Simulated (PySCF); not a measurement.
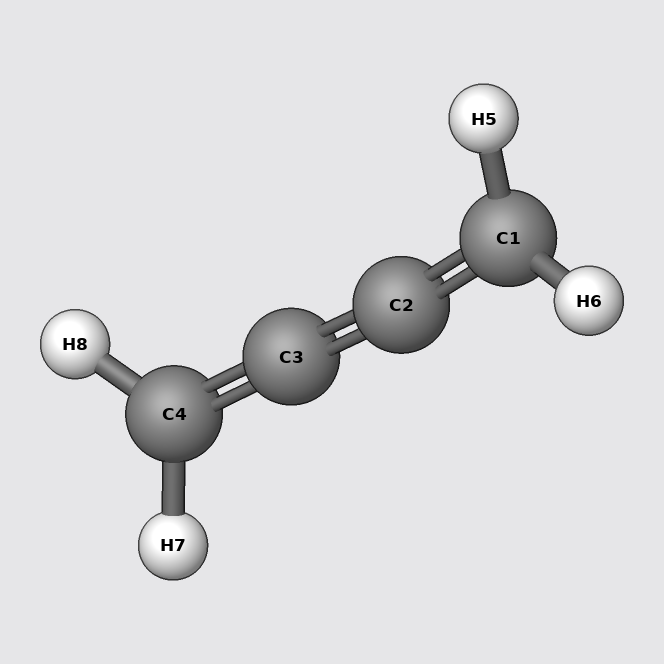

The questions are on isotropic NMR shieldings of the C atoms. Geometry: a frame of a GFN2-xTB molecular-dynamics simulation, not a minimum. Level of theory: GIAO PBE0/pcSseg-1 NMR shielding, non-relativistic, gas phase (PySCF 2.14.0).

Give the isotropic NMR shieldings of the C atoms atom by atom.

```tsv
atom	σ (ppm)
C1	83.4
C2	−10.1
C3	−5.9
C4	79.2
```

Timing: the PBE0/pcSseg-1 NMR shielding run behind this (8 atoms in its input) took 9.7 s (wall time) on one thread (processor not recorded).
